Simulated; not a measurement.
# Cl2FHOTi: molecular dynamics

Purpose: to follow the molecule's vibrations and see whether its bonds hold. The start is relaxed first. Runs: 250 steps of 1 fs under a Langevin thermostat at 100 K; 250 steps of 0.5 fs under a Nosé-Hoover thermostat at 700 K.

All numbers below are computed with an electronic-structure code (RKS PBE0/def2-SVP).

### 1 The structure to begin with

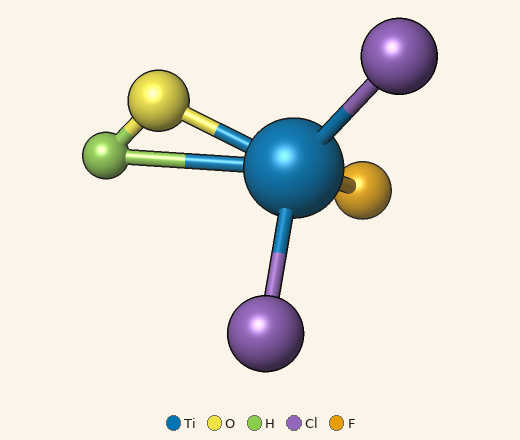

The starting structure, seen from a chosen angle (titanium blue, oxygen yellow, hydrogen green, chlorine purple, fluorine amber).

As a file:

```xyz
6

Ti    0.0000    0.0000    0.0000
O     0.0000    0.0000    1.9200
H    -0.9095   -0.2814    2.2571
Cl    2.2349    0.0000   -0.7892
F    -0.8619    1.4933   -0.6094
Cl   -1.1163   -1.9339   -0.7892
```

### 2 Preparing the start

Input file input.yaml:

```yaml
crystal:
  periodic: [false, false, false]
  atoms:
    - { symbol: Ti, position_ang: [0.0, 0.0, 0.0] }
    - { symbol: O, position_ang: [0.0, 0.0, 1.92] }
    - { symbol: H, position_ang: [-0.9095, -0.2814, 2.2571] }
    - { symbol: Cl, position_ang: [2.2349, 0.0, -0.7892] }
    - { symbol: F, position_ang: [-0.8619, 1.4933, -0.6094] }
    - { symbol: Cl, position_ang: [-1.1163, -1.9339, -0.7892] }
basis:
  gaussian: { orbitals: def2-SVP }
hamiltonian:
  xc: pbe0
relax:
  f_tol: 0.02
  max_steps: 40
```

Launch:

```console
dft run input.yaml --threads 4 --pin off --max-ram 5120MiB --backend cpu --events-out ev --progress --plain --runs-dir out
```

The program printed, shortened:

```text
Warning: RAYON_NUM_THREADS=4 ignored (pool sized by the plan → 4); use --threads N
[...]
Functional definition: PBE0
[...]
1073 factors; integrals over basis functions are off by at most 2.3e-4 eV
[...]
mean field -52913.71633388 eV, -1944.5432090650 hartree, gradient 3.8e-5 eV, S^2 0.000000; 0 other end points of the search recorded, 0 dependent functions left out
[...]
reference -52913.71641361 eV, -1944.5432119952 hartree; 37, 37 occupied and 63, 63 virtual orbitals, 1073 factors
relax step   1: F+E_penalty+E_count = -52913.71633388 eV  Δ(F+E_penalty+E_count) = +0.000e0 eV  max|allowed force component| = 3.211e0 eV/Å  Δτ_max = 0.0000 Å  (33 SCF iters, accepted)
[...]
relax step   4: F+E_penalty+E_count = -52914.84398702 eV  Δ(F+E_penalty+E_count) = -1.694e-2 eV  max|allowed force component| = 2.426e-1 eV/Å  Δτ_max = 0.0328 Å  (36 SCF iters, accepted)
[...]
relax step   7: F+E_penalty+E_count = -52914.89037719 eV  Δ(F+E_penalty+E_count) = -5.972e-3 eV  max|allowed force component| = 8.038e-2 eV/Å  Δτ_max = 0.0409 Å  (36 SCF iters, accepted)
[...]
relax step  10: F+E_penalty+E_count = -52914.89257429 eV  Δ(F+E_penalty+E_count) = -4.209e-4 eV  max|allowed force component| = 1.186e-1 eV/Å  Δτ_max = 0.0297 Å  (35 SCF iters, accepted)
[...]
relax step  11: F+E_penalty+E_count = -52914.89298212 eV  Δ(F+E_penalty+E_count) = -4.078e-4 eV  max|allowed force component| = 1.330e-1 eV/Å  Δτ_max = 0.0203 Å  (36 SCF iters, accepted)
[...]
relax step  12: F+E_penalty+E_count = -52914.89322706 eV  Δ(F+E_penalty+E_count) = -2.449e-4 eV  max|allowed force component| = 1.382e-1 eV/Å  Δτ_max = 0.0119 Å  (36 SCF iters, accepted)
[...]
```

### 3 More of the same log: start relaxed

The log, continued, shortened:

```text
1073 factors; integrals over basis functions are off by at most 3.4e-4 eV
mean field -52914.89357232 eV, -1944.5864717798 hartree, gradient 8.7e-6 eV, S^2 0.000000; 0 other end points of the search recorded, 0 dependent functions left out
[...]
reference -52914.89365340 eV, -1944.5864747595 hartree; 37, 37 occupied and 63, 63 virtual orbitals, 1073 factors
relax step  13: F+E_penalty+E_count = -52914.89357232 eV  Δ(F+E_penalty+E_count) = -3.453e-4 eV  max|allowed force component| = 1.147e-1 eV/Å  Δτ_max = 0.0139 Å  (36 SCF iters, accepted)
[...]
relax step  15: F+E_penalty+E_count = -52914.89404052 eV  Δ(F+E_penalty+E_count) = -4.682e-4 eV  max|allowed force component| = 4.839e-2 eV/Å  Δτ_max = 0.0260 Å  (35 SCF iters, accepted)
[...]
1073 factors; integrals over basis functions are off by at most 3.3e-4 eV
mean field -52914.89456512 eV, -1944.5865082643 hartree, gradient 8.7e-6 eV, S^2 0.000000; 1 other end points of the search recorded, 0 dependent functions left out
[...]
reference -52914.89464612 eV, -1944.5865112412 hartree; 37, 37 occupied and 63, 63 virtual orbitals, 1073 factors
Total energy: -52914.89464612 eV, -1944.5865112412 hartree
Atom 0 at    -0.053642    -0.107203    -0.039767 Å, force    -0.000460     0.000518     0.000685 eV/Å
Atom 1 at    -0.210845    -0.269680     1.678908 Å, force    -0.000898    -0.000427    -0.000962 eV/Å
Atom 2 at    -0.590556     0.100285     2.482513 Å, force     0.001046     0.000481     0.000843 eV/Å
Atom 3 at     2.059258     0.009510    -0.577830 Å, force    -0.000199     0.000242     0.000243 eV/Å
Atom 4 at    -0.844179     1.346812    -0.526871 Å, force     0.000475    -0.000754    -0.000304 eV/Å
Atom 5 at    -1.012836    -1.801724    -1.027654 Å, force     0.000035    -0.000059    -0.000506 eV/Å
Dipole moment:    -0.187009     0.151981     0.560775 e Å
```

It took 55 s on 4 threads of Intel Xeon Platinum 8259CL at 2.50GHz (Skylake/Cascade Lake), shared host; peak memory 0.27 GiB.

Relaxation path:

```tsv
step	energy from step 1 (eV)	largest force component (eV/Å)
1	0.0000	3.2114
2	-1.0457	1.0963
3	-1.1107	0.4210
4	-1.1277	0.2426
5	-1.1478	0.6634
6	-1.1681	0.5220
7	-1.1740	0.0804
8	-1.1743	0.1803
9	-1.1758	0.0357
10	-1.1762	0.1186
11	-1.1766	0.1330
12	-1.1769	0.1382
13	-1.1772	0.1147
14x	-1.1694	0.7713
15	-1.1777	0.0484
16x	-1.1712	0.7017
17	-1.1779	0.0749
18x	-1.1779	0.0999
19	-1.1781	0.0254
20	-1.1781	0.0689
21	-1.1782	0.0010
```

Step 1 is the start. 3 steps were tried and not accepted (14, 16, 18; marked x where the table lists them).

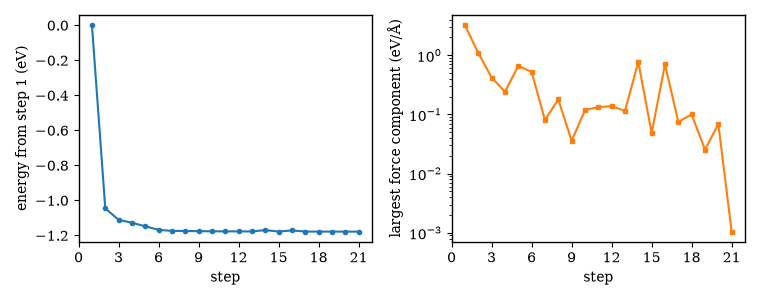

How energy and force went from step to step.

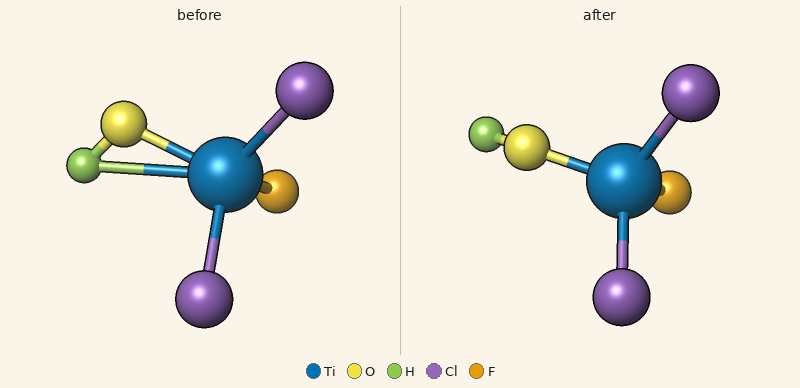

Before and after, at one scale.

After: Bond lengths: Ti1–O2 1.733 Å, O2–H3 0.963 Å, Ti1–Cl4 2.183 Å, Ti1–F5 1.725 Å, Ti1–Cl6 2.183 Å. Angles: Ti1–O2–H3 145.8°, O2–Ti1–Cl4 109.7°, O2–Ti1–F5 108.5°, O2–Ti1–Cl6 109.6°, Cl4–Ti1–F5 109.2°, Cl4–Ti1–Cl6 110.8°, F5–Ti1–Cl6 109.0°.

### 4 Run 1

250 steps of 1 fs under a Langevin thermostat at 100 K, from the relaxed start.

Input file input.yaml:

```yaml
crystal:
  periodic: [false, false, false]
  atoms:
    - { symbol: Ti, position_ang: [-0.053642, -0.107203, -0.039767] }
    - { symbol: O, position_ang: [-0.210845, -0.26968, 1.678908] }
    - { symbol: H, position_ang: [-0.590556, 0.100285, 2.482513] }
    - { symbol: Cl, position_ang: [2.059258, 0.00951, -0.57783] }
    - { symbol: F, position_ang: [-0.844179, 1.346812, -0.526871] }
    - { symbol: Cl, position_ang: [-1.012836, -1.801724, -1.027654] }
basis:
  gaussian: { orbitals: def2-SVP }
hamiltonian:
  xc: pbe0
md:
  timestep: 1.0
  n_steps: 250
  ensemble: nvt_langevin
  temperature: 100.0
  initial_velocities: maxwell_boltzmann
  seed: 195435
  friction: 0.001
```

Launch:

```console
dft run input.yaml --threads 4 --pin off --max-ram 5120MiB --backend cpu --events-out ev --progress --plain --runs-dir out
```

The program printed, shortened:

```text
Warning: RAYON_NUM_THREADS=4 ignored (pool sized by the plan → 4); use --threads N
[...]
[... 1 set-up line as earlier in the session ...]
[...]
1075 factors; integrals over basis functions are off by at most 3.2e-4 eV
[...]
mean field -52914.89456969 eV, -1944.5865084322 hartree, gradient 1.8e-5 eV, S^2 0.000000; 0 other end points of the search recorded, 0 dependent functions left out
[...]
reference -52914.89465066 eV, -1944.5865114079 hartree; 37, 37 occupied and 63, 63 virtual orbitals, 1075 factors
md step     0: t =     0.00 fs  T =    83.3 K  F+E_penalty+E_count = -52914.89456969 eV  E_kin = 0.064630 eV  (31 SCF iters)
[...]
md step    30: t =    30.00 fs  T =    70.7 K  F+E_penalty+E_count = -52914.87548045 eV  E_kin = 0.054808 eV  (37 SCF iters)
[...]
md step    60: t =    60.00 fs  T =    56.7 K  F+E_penalty+E_count = -52914.86200311 eV  E_kin = 0.043978 eV  (29 SCF iters)
[...]
md step    90: t =    90.00 fs  T =    73.1 K  F+E_penalty+E_count = -52914.88128696 eV  E_kin = 0.056668 eV  (29 SCF iters)
[...]
md step   120: t =   120.00 fs  T =    60.1 K  F+E_penalty+E_count = -52914.88317610 eV  E_kin = 0.046631 eV  (37 SCF iters)
md step   121: t =   121.00 fs  T =    57.0 K  F+E_penalty+E_count = -52914.88257028 eV  E_kin = 0.044169 eV  (37 SCF iters)
md step   122: t =   122.00 fs  T =    53.1 K  F+E_penalty+E_count = -52914.87890183 eV  E_kin = 0.041145 eV  (28 SCF iters)
```

### 5 The log goes on: dynamics from the start

The log, continued, shortened:

```text
md step   123: t =   123.00 fs  T =    52.1 K  F+E_penalty+E_count = -52914.87849163 eV  E_kin = 0.040400 eV  (28 SCF iters)
[...]
md step   155: t =   155.00 fs  T =    50.5 K  F+E_penalty+E_count = -52914.87526028 eV  E_kin = 0.039161 eV  (32 SCF iters)
[...]
md step   187: t =   187.00 fs  T =    60.3 K  F+E_penalty+E_count = -52914.87794520 eV  E_kin = 0.046731 eV  (37 SCF iters)
[...]
md step   219: t =   219.00 fs  T =    51.5 K  F+E_penalty+E_count = -52914.86945500 eV  E_kin = 0.039943 eV  (36 SCF iters)
[...]
md step   249: t =   249.00 fs  T =    67.2 K  F+E_penalty+E_count = -52914.87343906 eV  E_kin = 0.052115 eV  (32 SCF iters)
[...]
md step   250: t =   250.00 fs  T =    62.5 K  F+E_penalty+E_count = -52914.86930921 eV  E_kin = 0.048464 eV  (31 SCF iters)
Total energy: -52914.86939036 eV, -1944.5855831092 hartree
Atom 0 at    -0.046978    -0.270012     0.151155 Å, force     0.554475     0.150492     0.494288 eV/Å
Atom 1 at    -0.168812    -0.824983     1.781331 Å, force    -0.081461    -0.382633     0.517363 eV/Å
Atom 2 at    -0.187729    -1.326911     2.616756 Å, force     0.026823     0.348706    -0.631221 eV/Å
Atom 3 at     2.048467    -0.284582    -0.458295 Å, force     0.032032    -0.078615    -0.027065 eV/Å
Atom 4 at    -0.554929     1.370611     0.103146 Å, force    -0.210203     0.270495    -0.041950 eV/Å
Atom 5 at    -1.222339    -1.471295    -1.193473 Å, force    -0.321666    -0.308446    -0.311414 eV/Å
Dipole moment:    -0.091258    -0.292515     0.557206 e Å
```

Run time: 11 min. Hardware: 4 threads of Intel Xeon Platinum 8259CL at 2.50GHz (Skylake/Cascade Lake), shared host; peak memory 0.28 GiB.

### 6 The trajectory

One step in 13; energies are changes from step 0:

```tsv
time (fs)	T (K)	potential energy change (meV/atom)
0.0	83	0.0
13.0	75	2.0
26.0	70	3.5
39.0	63	4.8
52.0	50	5.8
65.0	67	4.3
78.0	89	2.4
91.0	78	1.6
104.0	67	1.7
117.0	61	1.9
130.0	50	2.7
143.0	37	4.5
156.0	50	3.3
169.0	54	2.5
182.0	57	3.1
195.0	62	2.3
208.0	38	5.0
221.0	54	4.0
234.0	65	3.3
247.0	60	4.4
250.0	62	4.2
```

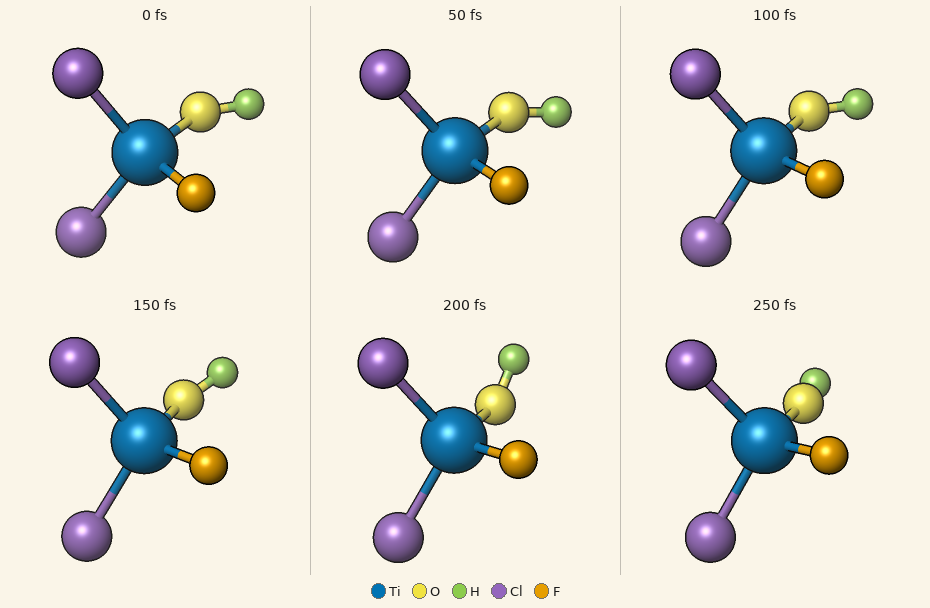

Six frames of the run, seen from a chosen angle. Sticks join atoms within a bonding distance in each frame.

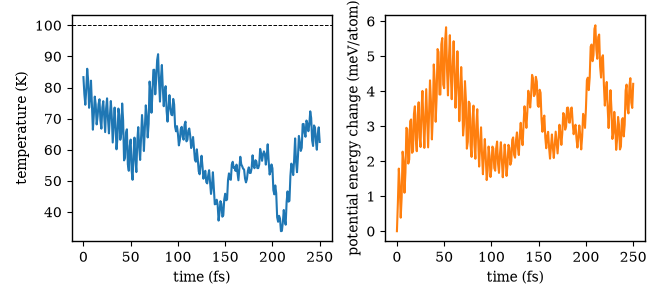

Traces against time; each panel has its own scale. The dashed line is the set temperature.

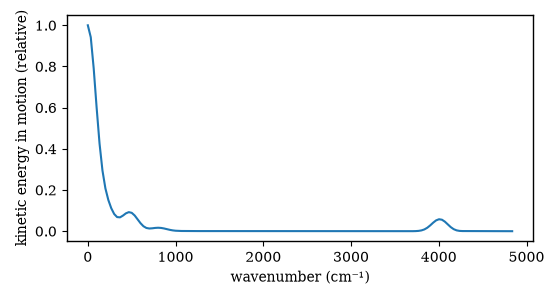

Power spectrum of the mass-weighted velocities; a run of 250 fs resolves no finer than about 270 cm⁻¹.

(Continued in part 2 of 2.)
